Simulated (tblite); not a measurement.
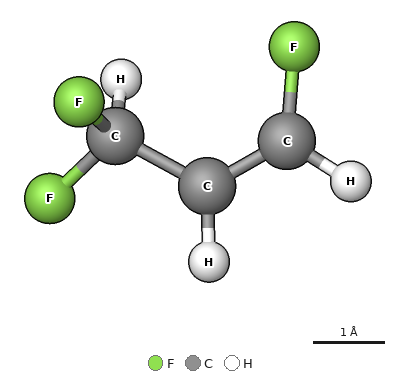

This is the input geometry for a relaxation of C₃H₃F₃. The picture is a ball-and-stick view, seen face on.

Theory: GFN2-xTB geometry optimisation, gas phase (tblite 0.8.0).

```xyz
9

F     1.3075    1.5921   -0.2998
C     1.3637    0.2827    0.0173
C     0.3062   -0.4932    0.1304
C    -1.0933    0.0154   -0.1150
F    -1.5883    0.7217    0.9869
F    -1.9425   -1.0649   -0.3240
H     2.3486   -0.1472    0.2069
H     0.4649   -1.5264    0.3978
H    -1.1532    0.6258   -1.0256
```

Predict the outcome.

Over 55 geometry steps the energy falls by 3.85 kcal/mol. F5 moves most after the best rigid fit: 0.56 Å. By element the largest moves are F 0.56 Å, H 0.52 Å, C 0.16 Å. Near-neighbour distances that change, for instance: C4–F5 1.399 → 1.357 Å, C4–F6 1.390 → 1.357 Å, F1–C2 1.348 → 1.334 Å, C2–H7 1.091 → 1.080 Å. Bond angles that change, for instance: C3–C2–H7 118.5° → 125.4°, F1–C2–H7 117.5° → 112.2°, C4–C3–H8 120.0° → 116.1°. Among other motions, groups turn about C3–C4 by about 45°. The run took 1.4 s on 1 thread of Intel(R) Xeon(R) Processor @ 2.50GHz (shared host).

Final geometry:

```xyz
9

F     1.3516    1.3482   -0.7828
C     1.3860    0.2139   -0.0819
C     0.2913   -0.4320    0.2755
C    -1.0907    0.0355   -0.0652
F    -1.8221    0.2148    1.0642
F    -1.7468   -0.9094   -0.7856
H     2.3960   -0.0944    0.1453
H     0.3567   -1.3452    0.8429
H    -1.1084    0.9747   -0.6376
```

After the run, drawn alike:

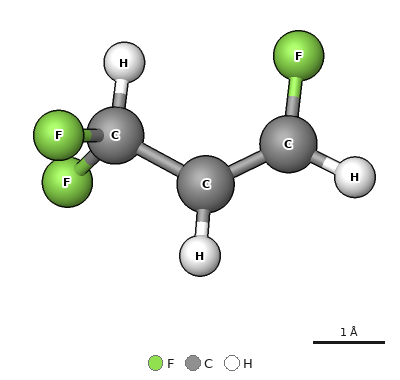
